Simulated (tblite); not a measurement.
## C2H3O2: geometry relaxation

System: C2H3O2, multiplicity 2, SMILES CO[C]=O.
Method: GFN2-xTB geometry optimisation, gas phase (tblite 0.8.0).

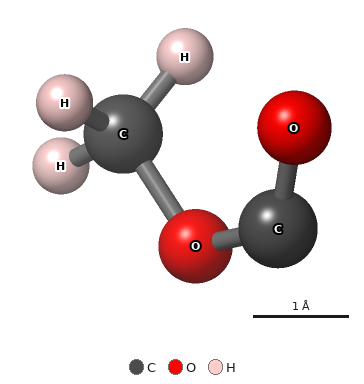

*The structure as given in the input (ball-and-stick view, seen at a tilt).*

The input:
```
{"job": {"kind": "relax", "xc": "GFN2-xTB", "basis": "xTB"}, "charge": 0, "multiplicity": 2}
C      0.014900     0.001200     0.034500
O     -0.013900     0.876200    -0.823000
O     -1.059900    -0.537400     0.605400
C     -2.316100     0.003900     0.130300
H     -3.095700    -0.568200     0.699500
H     -2.439600    -0.152600    -0.942900
H     -2.394000     1.069900     0.361100
```

The first line tells a small driver script what to run in tblite; the rest is the geometry in Å.

Run on 1 CPU thread, shared host.

Command:
```bash
OMP_NUM_THREADS=1 python <driver script> task.json out
```

The program's output:
```
step      E/eV     max force
  0    -376.91092    2.886
  1    -376.98948    3.225
  2    -377.04299    0.997
  3    -377.05721    0.482
  4    -377.06729    0.346
  5    -377.07585    0.303
  6    -377.08040    0.235
  7    -377.08578    0.258
  8    -377.09004    0.191
  9    -377.09368    0.186
 10    -377.09705    0.213
 11    -377.10060    0.187
 12    -377.10331    0.150
 13    -377.10487    0.142
 14    -377.10582    0.127
 15    -377.10672    0.109
 16    -377.10741    0.080
 17    -377.10765    0.028
 18    -377.10768    0.008
```

Trajectory as extended XYZ (Å, eV, eV/Å), 19 frames, from step=0 to step=18:
```
7
Properties=species:S:1:pos:R:3:forces:R:3 step=0 energy=-376.91092
C     0.0149    0.0012    0.0345   -2.1600   1.4050  -1.2990
O    -0.0139    0.8762   -0.8230    0.8200  -1.7170   1.6560
O    -1.0599   -0.5374    0.6054    1.1870   0.7080  -0.7690
C    -2.3161    0.0039    0.1303   -0.7160  -0.7400   0.8590
H    -3.0957   -0.5682    0.6995    0.6140   0.5070  -0.5230
H    -2.4396   -0.1526   -0.9429    0.1390  -0.0240   0.1000
H    -2.3940    1.0699    0.3611    0.1160  -0.1380  -0.0240
7
Properties=species:S:1:pos:R:3:forces:R:3 step=1 energy=-376.98948
C    -0.0159    0.0213    0.0159   -0.6330  -2.0570   2.0340
O    -0.0022    0.8517   -0.7994    0.6690   2.2410  -2.2200
O    -1.0429   -0.5273    0.5944   -0.0540   0.1250  -0.1350
C    -2.3263   -0.0067    0.1426   -0.2230  -0.0560   0.0790
H    -3.0869   -0.5610    0.6920    0.0850   0.0580  -0.0710
H    -2.4376   -0.1529   -0.9415    0.0930  -0.0380   0.3090
H    -2.3923    1.0679    0.3607    0.0640  -0.2720   0.0040
7
Properties=species:S:1:pos:R:3:forces:R:3 step=2 energy=-377.04299
C    -0.0311    0.0080    0.0294    0.1910   0.6890  -0.6950
O     0.0076    0.8653   -0.8131    0.5570  -0.1650   0.1460
O    -1.0384   -0.5231    0.5899   -0.6750  -0.2770   0.2910
C    -2.3315   -0.0104    0.1470   -0.0060   0.2020  -0.2070
H    -3.0835   -0.5582    0.6891   -0.1820  -0.1540   0.1430
H    -2.4361   -0.1534   -0.9382    0.0710  -0.0440   0.3030
H    -2.3912    1.0648    0.3607    0.0440  -0.2500   0.0200
7
Properties=species:S:1:pos:R:3:forces:R:3 step=3 energy=-377.05721
C    -0.0288    0.0126    0.0247   -0.2140   0.2640  -0.2610
O     0.0149    0.8675   -0.8154    0.4640  -0.0990   0.0840
O    -1.0470   -0.5265    0.5935   -0.1380   0.0940  -0.0950
C    -2.3316   -0.0077    0.1443   -0.0960  -0.0670   0.0800
H    -3.0858   -0.5602    0.6909   -0.0840  -0.0420   0.0350
H    -2.4352   -0.1540   -0.9341    0.0430  -0.0570   0.1180
H    -2.3907    1.0615    0.3609    0.0250  -0.0930   0.0400
7
Properties=species:S:1:pos:R:3:forces:R:3 step=4 energy=-377.06729
C    -0.0352    0.0175    0.0198   -0.1270  -0.0390   0.0320
O     0.0298    0.8691   -0.8175    0.3360   0.0550  -0.0620
O    -1.0530   -0.5254    0.5924    0.0390   0.1860  -0.1890
C    -2.3347   -0.0086    0.1455   -0.1090  -0.1100   0.1300
H    -3.0879   -0.5614    0.6919   -0.1150  -0.0450   0.0420
H    -2.4336   -0.1555   -0.9292   -0.0070  -0.0680  -0.0140
H    -2.3897    1.0573    0.3618   -0.0170   0.0210   0.0620
7
Properties=species:S:1:pos:R:3:forces:R:3 step=5 energy=-377.07585
C    -0.0438    0.0225    0.0146    0.0790  -0.1340   0.1180
O     0.0535    0.8723   -0.8212    0.1730   0.0460  -0.0480
O    -1.0594   -0.5210    0.5879    0.1740   0.1740  -0.1760
C    -2.3405   -0.0113    0.1491   -0.1200  -0.0570   0.0700
H    -3.0929   -0.5640    0.6941   -0.1430  -0.0580   0.0620
H    -2.4320   -0.1586   -0.9238   -0.0810  -0.0670  -0.1000
H    -2.3890    1.0531    0.3642   -0.0810   0.0960   0.0740
7
Properties=species:S:1:pos:R:3:forces:R:3 step=6 energy=-377.08040
C    -0.0465    0.0249    0.0119    0.1990  -0.0980   0.0790
O     0.0707    0.8740   -0.8233    0.0950   0.0040  -0.0040
O    -1.0611   -0.5162    0.5831    0.1770   0.1020  -0.1020
C    -2.3460   -0.0131    0.1516   -0.1120   0.0070  -0.0020
H    -3.0986   -0.5667    0.6967   -0.1090  -0.0460   0.0530
H    -2.4326   -0.1616   -0.9220   -0.1270  -0.0530  -0.0890
H    -2.3902    1.0519    0.3668   -0.1230   0.0830   0.0650
7
Properties=species:S:1:pos:R:3:forces:R:3 step=7 energy=-377.08578
C    -0.0448    0.0270    0.0089    0.2560  -0.0270   0.0100
O     0.0937    0.8753   -0.8251    0.0400  -0.0420   0.0410
O    -1.0602   -0.5089    0.5757    0.1170   0.0010   0.0020
C    -2.3548   -0.0147    0.1542   -0.0590   0.0710  -0.0760
H    -3.1076   -0.5711    0.7010   -0.0130  -0.0070   0.0170
H    -2.4362   -0.1663   -0.9212   -0.1730  -0.0210  -0.0310
H    -2.3943    1.0518    0.3713   -0.1670   0.0250   0.0360
7
Properties=species:S:1:pos:R:3:forces:R:3 step=8 energy=-377.09004
C    -0.0383    0.0278    0.0071    0.1850   0.0130  -0.0210
O     0.1127    0.8754   -0.8256    0.0370  -0.0530   0.0500
O    -1.0568   -0.5027    0.5695    0.0380  -0.0530   0.0580
C    -2.3629   -0.0149    0.1549    0.0200   0.0810  -0.0920
H    -3.1151   -0.5746    0.7048    0.0910   0.0330  -0.0230
H    -2.4427   -0.1705   -0.9215   -0.1890   0.0110   0.0260
H    -2.4012    1.0525    0.3757   -0.1820  -0.0320   0.0030
7
Properties=species:S:1:pos:R:3:forces:R:3 step=9 energy=-377.09368
C    -0.0293    0.0276    0.0062    0.0470   0.0240  -0.0200
O     0.1289    0.8746   -0.8253    0.0600  -0.0450   0.0390
O    -1.0522   -0.4977    0.5647   -0.0310  -0.0580   0.0620
C    -2.3690   -0.0138    0.1541    0.0920   0.0480  -0.0610
H    -3.1195   -0.5769    0.7075    0.1710   0.0550  -0.0490
H    -2.4523   -0.1738   -0.9219   -0.1740   0.0370   0.0550
H    -2.4109    1.0531    0.3795   -0.1660  -0.0600  -0.0270
7
Properties=species:S:1:pos:R:3:forces:R:3 step=10 energy=-377.09705
C    -0.0201    0.0270    0.0060   -0.0810   0.0250  -0.0110
O     0.1446    0.8733   -0.8244    0.0800  -0.0410   0.0310
O    -1.0479   -0.4938    0.5610   -0.0790  -0.0310   0.0330
C    -2.3728   -0.0122    0.1525    0.1310   0.0010  -0.0120
H    -3.1200   -0.5779    0.7089    0.2040   0.0440  -0.0450
H    -2.4648   -0.1761   -0.9217   -0.1310   0.0550   0.0510
H    -2.4232    1.0528    0.3825   -0.1240  -0.0540  -0.0480
7
Properties=species:S:1:pos:R:3:forces:R:3 step=11 energy=-377.10060
C    -0.0119    0.0262    0.0060   -0.1570   0.0210   0.0000
O     0.1633    0.8713   -0.8232    0.0780  -0.0420   0.0300
O    -1.0445   -0.4899    0.5574   -0.1050   0.0120  -0.0130
C    -2.3743   -0.0106    0.1507    0.1200  -0.0330   0.0280
H    -3.1166   -0.5782    0.7098    0.1870  -0.0020  -0.0060
H    -2.4810   -0.1775   -0.9207   -0.0650   0.0640   0.0220
H    -2.4392    1.0517    0.3847   -0.0580  -0.0200  -0.0610
7
Properties=species:S:1:pos:R:3:forces:R:3 step=12 energy=-377.10331
C    -0.0082    0.0260    0.0062   -0.1330   0.0120   0.0080
O     0.1803    0.8692   -0.8219    0.0490  -0.0420   0.0320
O    -1.0440   -0.4868    0.5544   -0.0940   0.0420  -0.0450
C    -2.3736   -0.0096    0.1495    0.0530  -0.0310   0.0320
H    -3.1101   -0.5786    0.7104    0.1290  -0.0610   0.0470
H    -2.4954   -0.1773   -0.9192   -0.0060   0.0600  -0.0140
H    -2.4533    1.0502    0.3854    0.0020   0.0200  -0.0600
7
Properties=species:S:1:pos:R:3:forces:R:3 step=13 energy=-377.10487
C    -0.0088    0.0261    0.0063   -0.0530  -0.0010   0.0150
O     0.1909    0.8676   -0.8209    0.0140  -0.0330   0.0260
O    -1.0461   -0.4846    0.5523   -0.0570   0.0410  -0.0450
C    -2.3722   -0.0094    0.1492   -0.0290  -0.0060   0.0100
H    -3.1037   -0.5800    0.7117    0.0720  -0.0930   0.0790
H    -2.5033   -0.1760   -0.9182    0.0220   0.0490  -0.0370
H    -2.4609    1.0493    0.3844    0.0300   0.0430  -0.0480
7
Properties=species:S:1:pos:R:3:forces:R:3 step=14 energy=-377.10582
C    -0.0106    0.0264    0.0065    0.0160  -0.0120   0.0190
O     0.1972    0.8663   -0.8202   -0.0090  -0.0190   0.0150
O    -1.0489   -0.4829    0.5505   -0.0160   0.0230  -0.0250
C    -2.3721   -0.0094    0.1492   -0.0820   0.0190  -0.0140
H    -3.0988   -0.5827    0.7139    0.0350  -0.0920   0.0800
H    -2.5069   -0.1742   -0.9181    0.0240   0.0360  -0.0410
H    -2.4642    1.0495    0.3829    0.0310   0.0470  -0.0340
7
Properties=species:S:1:pos:R:3:forces:R:3 step=15 energy=-377.10672
C    -0.0118    0.0264    0.0070    0.0600  -0.0180   0.0180
O     0.2034    0.8648   -0.8192   -0.0220  -0.0040   0.0030
O    -1.0518   -0.4807    0.5482    0.0190  -0.0020   0.0010
C    -2.3738   -0.0090    0.1489   -0.0990   0.0350  -0.0310
H    -3.0937   -0.5871    0.7177    0.0090  -0.0670   0.0600
H    -2.5098   -0.1720   -0.9187    0.0140   0.0210  -0.0320
H    -2.4667    1.0505    0.3808    0.0200   0.0350  -0.0190
7
Properties=species:S:1:pos:R:3:forces:R:3 step=16 energy=-377.10741
C    -0.0114    0.0261    0.0079    0.0570  -0.0160   0.0120
O     0.2090    0.8632   -0.8181   -0.0190   0.0080  -0.0070
O    -1.0535   -0.4784    0.5459    0.0300  -0.0170   0.0180
C    -2.3772   -0.0080    0.1482   -0.0690   0.0290  -0.0280
H    -3.0892   -0.5921    0.7221   -0.0040  -0.0260   0.0240
H    -2.5128   -0.1698   -0.9201    0.0000   0.0070  -0.0140
H    -2.4692    1.0522    0.3789    0.0040   0.0140  -0.0060
7
Properties=species:S:1:pos:R:3:forces:R:3 step=17 energy=-377.10765
C    -0.0099    0.0255    0.0085    0.0220  -0.0090   0.0060
O     0.2110    0.8624   -0.8175   -0.0060   0.0090  -0.0080
O    -1.0532   -0.4776    0.5450    0.0160  -0.0120   0.0150
C    -2.3797   -0.0072    0.1474   -0.0220   0.0120  -0.0120
H    -3.0873   -0.5946    0.7243   -0.0030  -0.0020   0.0020
H    -2.5145   -0.1688   -0.9211   -0.0050   0.0020  -0.0010
H    -2.4706    1.0533    0.3781   -0.0020   0.0000  -0.0010
7
Properties=species:S:1:pos:R:3:forces:R:3 step=18 energy=-377.10768
C    -0.0091    0.0252    0.0087    0.0030  -0.0020   0.0010
O     0.2106    0.8623   -0.8174    0.0000   0.0040  -0.0030
O    -1.0526   -0.4778    0.5452    0.0040  -0.0040   0.0060
C    -2.3802   -0.0069    0.1471   -0.0020   0.0010  -0.0020
H    -3.0872   -0.5947    0.7245   -0.0010   0.0010  -0.0010
H    -2.5148   -0.1687   -0.9214   -0.0030   0.0020   0.0010
H    -2.4708    1.0535    0.3780   -0.0010  -0.0010  -0.0020
```

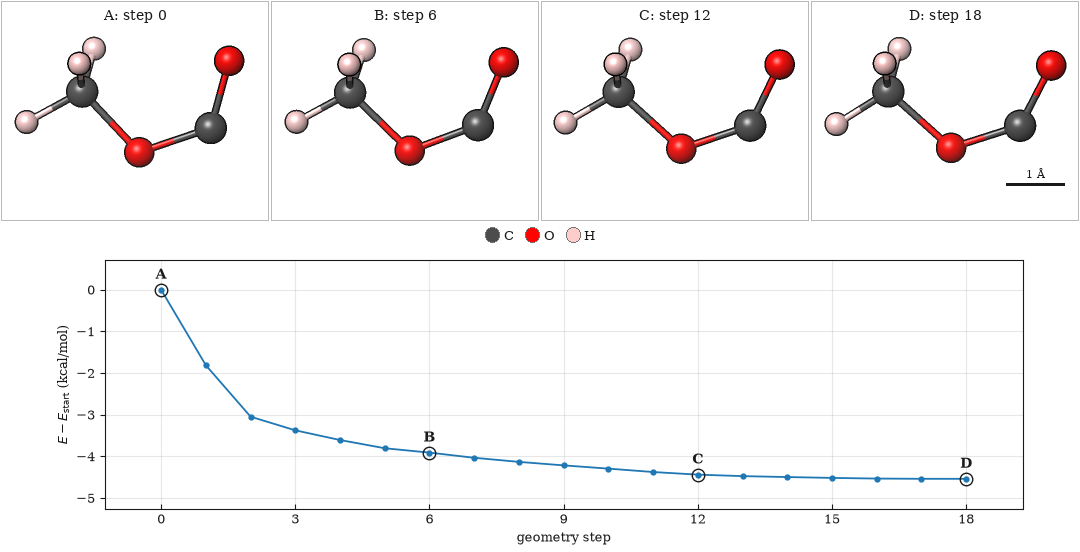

*Frames of the relaxation (ball-and-stick view, seen on its broad side) above the curves, on which the letters mark them (steps are counted from 0).*

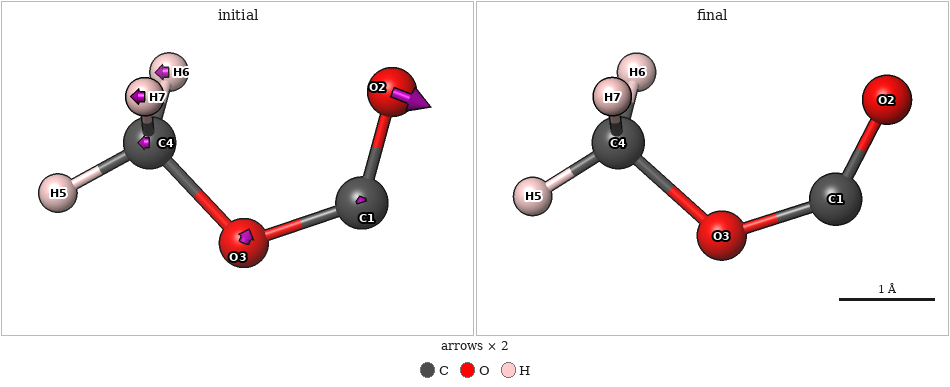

*Before (left) and after (right) the relaxation, at one scale (ball-and-stick view, seen on its broad side). The pink arrows give the displacements, magnified 2 times.*

After 18 geometry steps the energy has fallen by 4.54 kcal/mol. Largest force component: 2.2 eV/Å at the start, 0.006 eV/Å at the end. The atom that moves furthest after the best rigid fit is O2 (0.23 Å). Largest moves by element: O 0.23 Å, H 0.08 Å, C 0.07 Å. Distances before and after: C1–O3 1.331 → 1.277 Å, C4–H5 1.122 → 1.086 Å, C1–O2 1.225 → 1.196 Å, O3–C4 1.448 → 1.464 Å. Among the angles that change: O2–C1–O3 124.8° → 135.7°, C1–O3–C4 114.1° → 120.0°, O3–C4–H6 111.5° → 109.3°. (Atoms are counted from 1 in the order of the input.)

Results in brief:

- outcome: converged
- total energy: −377.1077 eV
- peak memory: 0.41 GiB

Run time: the GFN2-xTB geometry optimisation behind this (7 atoms in its input) took 0.07 s (wall time) on one thread of Intel Xeon Platinum 8259CL. The machine was shared with other jobs, which can slow a run.
